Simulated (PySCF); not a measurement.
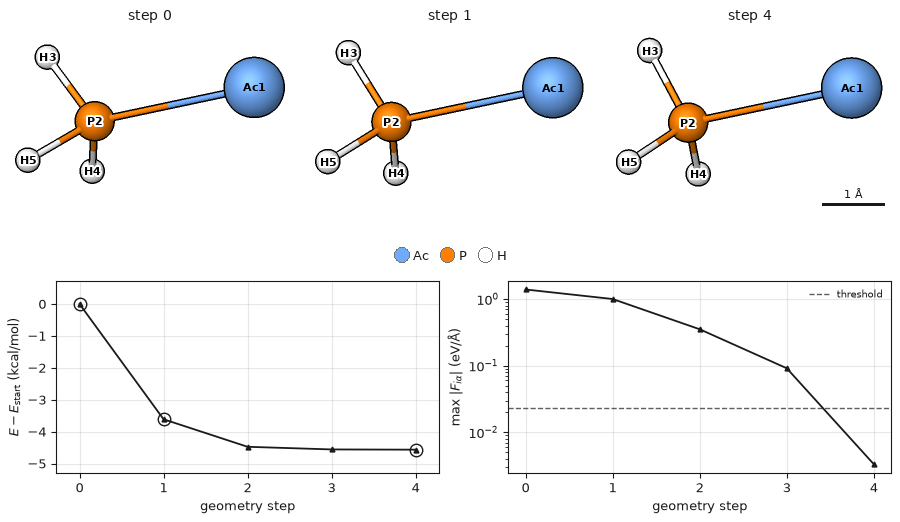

Frames of a relaxation of AcPH$_{3}$ (charge +3), marked on the history of the run. The picture is a ball-and-stick view, seen at a tilt.

Method: RKS PBE0, Ac Stuttgart RSC 1997 with ECP60, P def2-SVP, H def2-SVP; non-relativistic Hamiltonian with scalar-relativistic core potentials; density fitting in PySCF.

Input file:
```
mol = gto.M(atom='''
Ac    -0.00000     0.00000    -0.40586
P      0.00000    -0.00000     2.64414
H      1.21001    -0.00000     3.38734
H     -0.60500     1.04790     3.38734
H     -0.60501    -1.04789     3.38734''',
    basis={'Ac': 'Stuttgart RSC 1997', 'P': 'def2-SVP', 'H': 'def2-SVP'},
    ecp={'Ac': 'Stuttgart RSC 1997'},
    charge=3, spin=0)
mf = dft.RKS(mol, xc='PBE0')
mf.grids.atom_grid = (50, 194)  # f atoms: at least (60, 302), unpruned
mf = mf.density_fit()  # Ac AutoAux, P def2-universal-JKFIT, H def2-universal-JKFIT
mf.conv_tol = 1e-08; mf.max_cycle = 55
mf.kernel(dm0)
# quasi-Newton relaxation in Cartesian coordinates to a largest gradient under 0.00045 Eh/bohr, steps kept in the point group
```

Launched with:
```bash
OMP_NUM_THREADS=2 python run.py
```

> What happens along the run?

Over 4 geometry steps the energy falls by 4.56 kcal/mol. The largest force component goes from 1.4 to 0.0033 eV/Å. P2 moves most after the best rigid fit: 0.12 Å. By element the largest moves are P 0.12 Å, H 0.11 Å, Ac 0.05 Å. Near-neighbour distances that change, for instance: Ac1–P2 3.050 → 3.124 Å, P2–H3 1.420 → 1.424 Å. Among the angles between lasting bonds that change: H3–P2–H4 95.1° → 105.5°, Ac1–P2–H3 121.6° → 113.2°. The run took 26 s on 2 threads of Arm Neoverse V1, on a shared host, peak memory 0.78 GiB. From step 0 to 1: H atoms move most (0.07 Å), energy −3.61 kcal/mol. From step 1 to 4: P2 moves most (0.06 Å), energy −0.95 kcal/mol.

```tsv
step	E − E(0), kcal/mol	largest force component, eV/Å
0	0.00	1.3970
1	-3.61	1.0047
2	-4.47	0.3529
3	-4.55	0.0915
4	-4.56	0.0033
```
